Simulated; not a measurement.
# Run report: NiSe2, Wannier-function calculation

NiSe2 (3 atoms in the cell), computed with maximally localised Wannier functions of PBE bands, plane waves, PAW, no spin polarisation.

The structure was built on a prototype by a generator. The geometry comes from this level: r2scan-rvv10. It belongs to a series of runs on one base structure; here: anion s p. Figures and captions count atoms from 1; the log counts them from 0 in places.

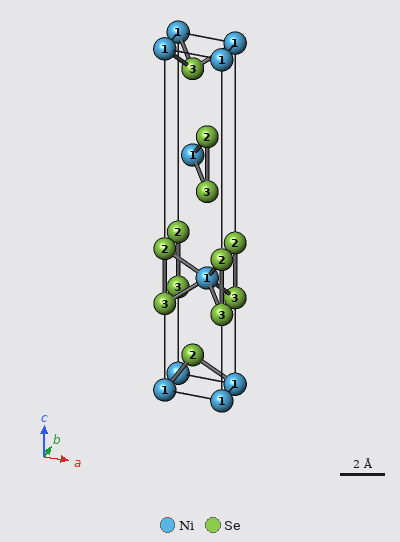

The input geometry (ball-and-stick view of the cell 3 times as large as that of the calculation, set on its symmetry axes, seen slightly off an axis; atoms are numbered from 1 in the order of the input). An atom can appear more than once, as a periodic image. Near neighbours in the periodic cell (some may lie outside the picture): Ni has 6 Se at 2.39 to 2.40 Å; Se has 3 Ni at 2.39 to 2.40 Å and 1 Se at 2.62 Å.

Input file:
```yaml
crystal:
  lattice:
    - [1.737601485, 1.0032046851, 5.4279635539]
    - [-1.737601485, 1.0032046851, 5.4279635539]
    - [0.0, -2.0064093702, 5.4279635539]
  atoms:
    - { symbol: Ni, position: [-0.0002246007, -0.0002246007, -0.0002246007] }
    - { symbol: Se, position: [0.4139709033, 0.4139709033, 0.4139709033] }
    - { symbol: Se, position: [0.252920364, 0.252920364, 0.252920364] }
kpoints:
  mp_grid: { grid: [6, 6, 6] }
  band_path:
    path:
      - [[0.0, 0.0, 0.0], [-0.5, -0.5, -0.5], [-0.5, -0.1894393390624, -0.8105606609376]]
      - [[-0.1894393390624, 0.1894393390624, -0.5], [-2.611460683804e-17, 1.152433790048e-16, -0.5], [0.0, 0.0, 0.0], [-6.088629750757e-17, 0.3447196695312, -0.3447196695312]]
      - [[-0.3447196695312, 8.912877216674e-17, -0.6552803304688], [-0.5, 8.912877216674e-17, -0.5], [0.0, 0.0, 0.0]]
    npoints: 10
hamiltonian:
  xc: pbe
scf:
  occupations: { method: fermi_dirac, width: 0.02 }
  n_extra_bands: 6
output:
  forces: false
  stress: false
  eigenvalues: true
  wannier:
    kmesh: [6, 6, 6]
    projections: [{ species: Se, l: s, shell: 4 }, { species: Se, l: p, shell: 4 }]
    minimise: true
    write_hr: true
    conv_tol: 1.0e-08
    max_iter: 3000
```

File wannier.win:
```
! dft wannier90 interface
! projections by site (counted from 0) and shell: 1 4S, 2 4S, 1 4P, 2 4P
! states of the run's bands (counted from 1): 15-16, combinations of 17-27
! their least projectability: 0.7572
num_bands = 8
num_wann  = 8
num_iter  = 2000
conv_tol = 1e-8
conv_window = 5
guiding_centres = true
write_hr = true

begin unit_cell_cart
Ang
       1.7376014849921684       1.0032046851045213             5.4279635539
      -1.7376014849921684       1.0032046851045213             5.4279635539
                      0.0      -2.0064093702090435             5.4279635539
end unit_cell_cart

begin atoms_frac
Ni             -0.0002246007            -0.0002246007            -0.0002246007
Se              0.4139709033             0.4139709033             0.4139709033
Se               0.252920364              0.252920364              0.252920364
end atoms_frac

mp_grid = 6 6 6
```

Hardware: 4 threads of Arm Neoverse V1, 24 GiB of memory available, shared host.

Launched with:
```bash
dft run input.yaml --threads 4 --pin off --max-ram 3686MiB --backend cpu --events-out ev --progress --plain --runs-dir out
```

The program's output:
```
basis.fft_grid_basis auto: the FFT boxes are laid along the combinations [[1, 0, -1], [0, 1, -1], [0, 0, 1]] of the cell's own vectors, 3.475, 3.475 and 5.787 Å long. The dense box has 24×24×40 points. Along the cell's own vectors, as sized, it would have 40×40×40, 2.78 times as many. Of the 6 symmetry operations that the crystal satisfies within crystal.symmetry.tolerance (time reversal apart; of a slab, those that keep its plane) the dense box along the cell's own vectors carries 6, and the one as laid loses 4 of those. basis.fft_grid_basis: typed keeps the cell's own vectors: state it where this run's energies or levels are differenced outside the engine with another run's, or held beside a run that keeps those vectors.
scf.n_extra_bands = 6 over 25 filled bands (N_el = 50.0): the run solves 31 bands
Engine: dft, aarch64-unknown-linux-gnu
Pseudopotentials: kind: paw
Pseudopotential: Ni, paw, valence charge 18, recommended cutoff 420 eV (normal), Ni.paw
Pseudopotential: Se, paw, valence charge 16, recommended cutoff 420 eV (normal), Se.paw
Functional definition: PBE
  parameter kappa = 0.804
  parameter beta = 0.06672455060314922
  exchange = pbe_x(kappa = kappa, mu = beta*pi^2/3)
  correlation = pbe_c(beta = beta)
Crystal: 3 atoms, lattice volume = 56.771 Å³
Basis set: ecut = 420 eV, 1099 PW (Γ), FFT grids on a1−a3, a2−a3, a3
Bands: 31, of which v1, the nominal top of the filled ones, is band 25 counted from 1 (24 counted from 0)
Symmetry: 6 space group operations
Space group: R3m (ITA 160), of the structure as read, at distance tolerance 3.8e-5 Å
k-points: 32 of 216 (time reversal used)
Non-local potential: Ni, projectors of the file, l = 0: 3, l = 1: 2, l = 2: 3, l = 3: 1
Non-local potential: Se, projectors of the file, l = 0: 2, l = 1: 2, l = 2: 3, l = 3: 1
PAW form: soft (Blöchl's): semilocal exchange-correlation on the pseudo side does not see the compensation charge
PAW one-centre angular grid: Ni, 590 points (default); XC on 64 Gauss nodes
PAW one-centre angular grid: Se, 590 points (default); XC on 64 Gauss nodes
Initial density: superposition of atomic densities (neutral atoms: chi_scale 0, normalization atom), corrected by the library's trained network
Initial wavefunctions: pseudopotential atomic-orbital guess
Functional: x = pbe(κ = 0.804, μ = 0.2195149727645171), c = pbe(β = 0.06672455060314922)
SCF iter   1: F=—  HF=-16778.219679 eV  |F-HF|=—  |Δ(HF+E_count)|=         —  Δρ=6.71e-3  dr2=1.41e-2  ethr=1.77e-3  ⟨swp⟩=6.2  Hψ=4041  notcnv=0
preconditioner: auto → LDOS  [insulator: Δε(μ)=0.068 eV  Ē_g=9.981 eV  σ=0.020 eV  W_gap=0.68  n_scr=22 (ndim 8)  ℏωp=23.1 eV  f_vac=0.039  D(μ)=2.32/eV (n_scr^D=22)  ε∞_Penn≈6.4  β→1.0]
SCF iter   2: F=—  HF=-16778.219921 eV  |F-HF|=—  |Δ(HF+E_count)|=   2.42e-4  Δρ=2.58e-3  dr2=5.14e-3  ethr=2.83e-5  ⟨swp⟩=2.8  Hψ=2176  notcnv=0  defer=41
SCF iter   3: F=—  HF=-16778.218963 eV  |F-HF|=—  |Δ(HF+E_count)|=   9.59e-4  Δρ=3.39e-3  dr2=4.56e-3  ethr=1.03e-5  ⟨swp⟩=2.2  Hψ=1860  notcnv=0  defer=41
SCF iter   4: F=—  HF=-16778.218617 eV  |F-HF|=—  |Δ(HF+E_count)|=   3.46e-4  Δρ=1.83e-3  dr2=1.39e-3  ethr=9.11e-6  ⟨swp⟩=2.0  Hψ=1010  notcnv=0  defer=41
SCF iter   5: F=—  HF=-16778.218454 eV  |F-HF|=—  |Δ(HF+E_count)|=   1.64e-4  Δρ=6.89e-4  dr2=1.95e-4  ethr=2.79e-6  ⟨swp⟩=1.9  Hψ=1063  notcnv=0  defer=41
SCF iter   6: F=—  HF=-16778.218438 eV  |F-HF|=—  |Δ(HF+E_count)|=   1.54e-5  Δρ=7.34e-5  dr2=1.67e-6  ethr=3.89e-7  ⟨swp⟩=2.0  Hψ=1060  notcnv=0  defer=41
SCF iter   7: F=—  HF=-16778.218435 eV  |F-HF|=—  |Δ(HF+E_count)|=   3.59e-6  Δρ=1.08e-5  dr2=5.58e-8  ethr=2.00e-10  ⟨swp⟩=5.8  Hψ=3849  notcnv=0
SCF iter   8: F=-16778.218435 eV  HF=-16778.218435 eV  |F-HF|=1.58e-9  |Δ(HF+E_count)|=   4.42e-8  Δρ=3.08e-6  dr2=5.40e-9  ethr=1.12e-10  ⟨swp⟩=1.8  Hψ=2528  notcnv=0
SCF 1 converged in 8 iterations: F = -16778.218435 eV  dr2 = 5.40e-9
  greatest PAW one-centre occupation: 1.001 electrons in one spin orbital (limit 2), on the Ni atom at site 0 (counted from 0), in its partial waves of l = 1
```

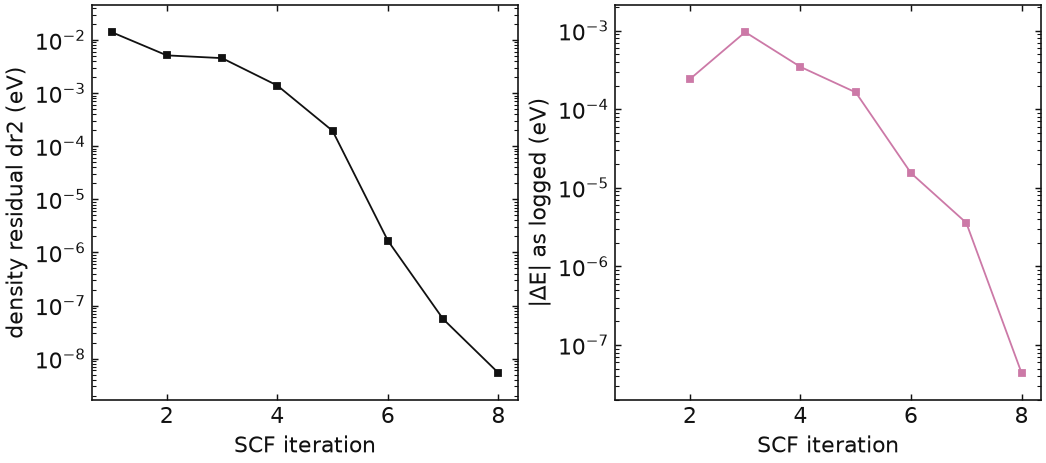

Convergence of the self-consistent field: density residual dr2 and size of the energy change against the SCF iteration. The residual falls at every step.

```
NSCF: frozen V_eff on 73 k-points
NSCF: frozen V_eff on 34 k-points
the Wannier pass solved 34 of the 216 points of its mesh, and has the states at the others by symmetry: states obtained by the crystal's operations at points that were solved too leave a residual of 3.80e-13 eV (read by the count's bands and the next), within 5.56e-6 eV
NSCF: frozen V_eff on 34 k-points
the Wannier pass solved 34 of the 216 points of its mesh, and has the states at the others by symmetry: states obtained by the crystal's operations at points that were solved too leave a residual of 3.09e-13 eV (read by the count's bands and the next), within 5.56e-6 eV
SCF converged after 8 iterations
Free energy (F): -16778.218435 eV
Harris-Foulkes:  -16778.218435 eV  (|F-HF|=1.58e-9)
Internal energy: -16778.213870 eV  (E = F + TS)
E sigma→0 (E₀):  -16778.216152 eV
Entropy (-TS):   -0.004565 eV (-1.522 meV/atom)
Fermi energy:    11.431463 eV
--- Per-component energies (eV) ---
  E_band       = -1107.003652
  E_kinetic    = 519.560990
  E_local      = -9595.522971  (includes V_loc(G=0)·N_el)
  E_nonlocal   = -549.802636
  E_hartree    = 4459.705336
  E_xc         = -292.808935
  E_vxc        = -305.258866  (∫ρ·V_xc dr)
  E_paw        = -5456.693828  (= ΣΔE_a)
  E_vpaw       = -95.385568  (= ΣTr[D̂ρ^β])
  E_aug_tail   = -0.000691  (compensation charges beyond the density's cutoff)
  E_ewald      = -5862.651135
  E_smearing   = -0.004565  (= −TS)
  E_closure    = 0.000000  (closes the sum)
  Σ components = -16778.218435   (vs F -16778.218435, Δ=0.00e0)
--- Band table (eV; the first three rows and the last of 32) ---
  k-point 0: bands = ["-92.2396", "-52.9693", "-52.4915", "-52.4915", "-37.2848", "-37.2546", "-37.2519", "-37.2519", "-37.2440", "-37.2440", "-37.1842", "-37.1842", "-37.1788", "-37.1788", "-4.5397", "-1.6790", "4.2821", "7.7134", "7.7134", "8.4136", "8.4136", "9.4248", "12.0969", "12.0969", "12.1803", "12.1803", "12.8186", "15.2939", "18.3446", "19.0889", "19.0889"]
  k-point 1: bands = ["-92.2395", "-52.9693", "-52.4923", "-52.4917", "-37.2845", "-37.2544", "-37.2523", "-37.2519", "-37.2441", "-37.2439", "-37.1842", "-37.1837", "-37.1787", "-37.1783", "-4.2613", "-1.5245", "4.6247", "7.0349", "7.8382", "8.1720", "8.2017", "9.3355", "10.5929", "11.0038", "11.5691", "12.1104", "13.2760", "16.5816", "18.2731", "19.2079", "20.1268"]
  k-point 2: bands = ["-92.2394", "-52.9691", "-52.4938", "-52.4921", "-37.2840", "-37.2541", "-37.2529", "-37.2519", "-37.2442", "-37.2438", "-37.1842", "-37.1828", "-37.1787", "-37.1773", "-3.5980", "-1.1776", "5.1206", "5.6958", "7.3940", "7.8092", "8.1703", "9.0740", "9.6463", "10.0488", "10.6066", "12.0241", "13.1648", "16.0315", "16.7069", "18.1872", "21.1948"]
  k-point 31: bands = ["-92.2396", "-52.9694", "-52.4915", "-52.4915", "-37.2845", "-37.2549", "-37.2527", "-37.2527", "-37.2433", "-37.2433", "-37.1842", "-37.1842", "-37.1788", "-37.1788", "-4.1482", "-2.5757", "6.4555", "7.6608", "7.6608", "8.4504", "8.4504", "9.2107", "9.8939", "11.9105", "11.9105", "12.4917", "12.4917", "15.3558", "18.4462", "18.8223", "18.8223"]
Wannier search: line search 1 of at most 3000: gauge-dependent spread (as the search counts it) 4.0727486 Å², largest recent change 4.3e-1 Å² and fall left 9.2e-4 Å² against conv_tol 1.0e-8 Å², 0 stops escaped
```

File wannier.spreads.toml:
```
omega_i_ang2 = 15.164921310486363
omega_d_ang2 = 0.0194184509813433
omega_od_ang2 = 1.9393346781619407
omega_total_ang2 = 17.123674439629646
least_projectability = 0.757208942640341
b_vectors_match_mmn = true
n_iter = 36
converged = true
rejected_fitted_steps = 2

[[wannier]]
r = [0.45376274800540417, 0.26198075973625795, 4.399662687524176]
spread = 2.070132661880738

[[wannier]]
r = [0.0000004705061524577971, -0.5239599446760775, 4.399663294750312]
spread = 2.0701337692435473

[[wannier]]
r = [-0.4537628342523558, 0.2619796200150749, 4.399662944568836]
spread = 2.0701342348321674

[[wannier]]
r = [0.45162818049309905, 0.2607476902052527, 6.4588954641278935]
spread = 2.0824477121386806

[[wannier]]
r = [-0.4516288115595685, 0.26074792752935844, 6.458897250530159]
spread = 2.082447778317693

[[wannier]]
r = [-0.0000006394758933483675, -0.5214956831084085, 6.458896446946048]
spread = 2.0824477815737126

[[wannier]]
r = [0.00000119372864917485, 0.00000006720847013990793, 7.200444152804488]
spread = 2.3146527304297138

[[wannier]]
r = [-0.0000003966987282528494, -0.0000004257534228825857, 3.6532192664673335]
spread = 2.3512777712126542

[[curvature_check]]
after_line_search = 20
omega_tilde_before_ang2 = 2.3323588254852603
krylov_steps = 38
lowest_ritz_value_ang2 = -0.8854046113540711
residual_ang2 = 3.1360731499808334e-17
settled = true
first_negative_step = 4
curvature_along_ang2 = -0.8853212198015554
angle_rad = 0.5954150340209523
omega_tilde_after_ang2 = 2.1682933762719405
outcome = "escaped"

[[curvature_check]]
after_line_search = 36
omega_tilde_before_ang2 = 1.958753129143284
krylov_steps = 25
lowest_ritz_value_ang2 = 0.264324259172015
residual_ang2 = 9.658924787203369e-10
settled = true
outcome = "no-negative-curvature"
```

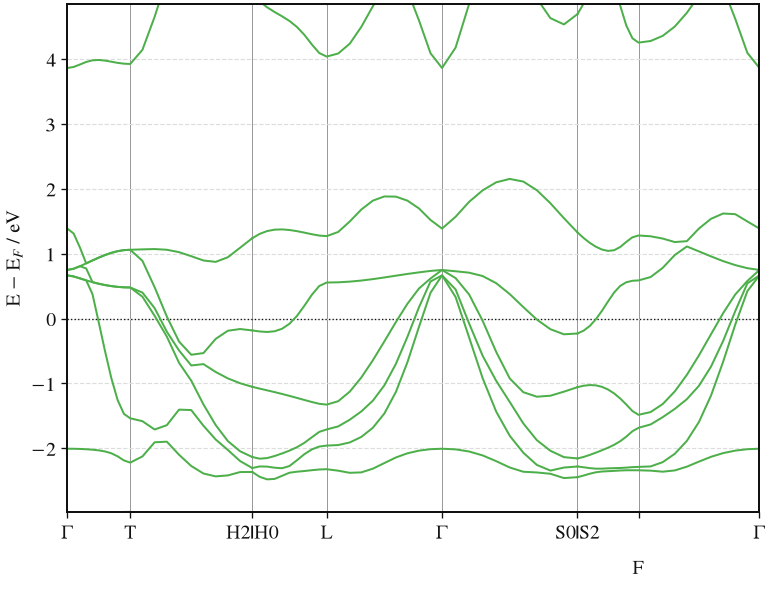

Band structure along Γ–T–H2|H0–L–Γ–S0|S2–F–Γ, with energies from the Fermi level. Bands cross the Fermi level: a metal at this level of theory.

Summary:

```json
{"quantity": "outcome", "value": "converged"}
{"quantity": "space group (tolerance 0.01 Å)", "value": "R3m (160)"}
{"quantity": "electrons treated", "value": "50"}
{"quantity": "free energy", "value": "−16778.2184 eV"}
{"quantity": "total spread of the Wannier functions", "value": "17.124 Å²"}
{"quantity": "Fermi energy", "value": "11.431 eV"}
{"quantity": "band gap", "value": "none (metallic)"}
{"quantity": "wall time", "value": "6.8 s (CPU time 25 s)"}
{"quantity": "peak memory", "value": "0.46 GiB"}
```

Notes:

The run has no spin polarisation, so a magnetic state may lie lower.
